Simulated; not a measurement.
# Band structure of WTeS

A single layer of WTeS with a hexagonal cell, 3.4 Å from its lowest to its highest nuclei, with a = 3.329 Å in the plane. The plot shows bands computed with PBE (a plane-wave cutoff of 420 eV and 6 × 6 × 1 k-points). Dots are the computed points. Zero is the top of the valence band.

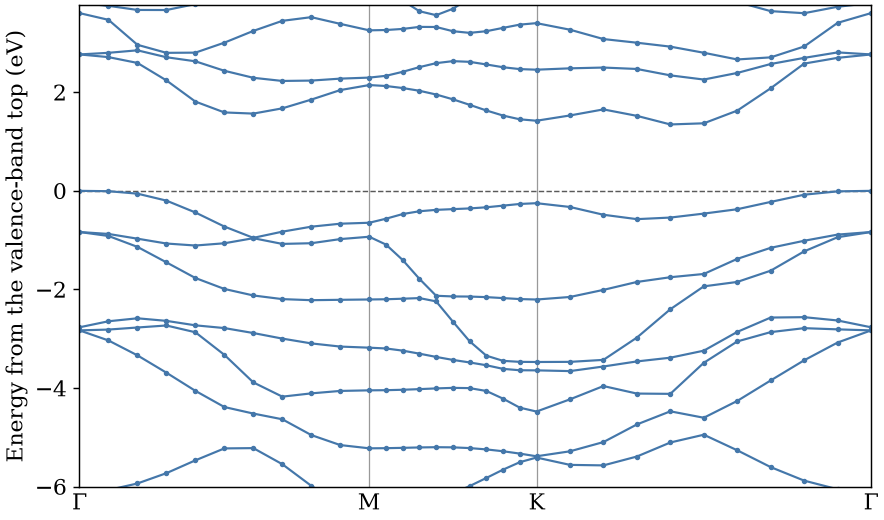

## Exercises

1. Where on the path does the valence band peak?
2. Where does the lowest empty state lie?
3. Is the gap on this path direct, and how large is it?

## Answers

1. At Γ.
2. Between K and Γ (about 40 % of the way from K).
3. Indirect, 1.35 eV; the smallest vertical gap is 1.67 eV.

PBE as a rule gives too small a gap, so the measured one is probably larger. Spin–orbit coupling is left out.

Run time: 4 s on 4 threads of Arm Neoverse V2, shared host (SCF and bands, PBE, TeWS, 3 atoms, k-mesh 6×6×1, cutoff 420 eV).
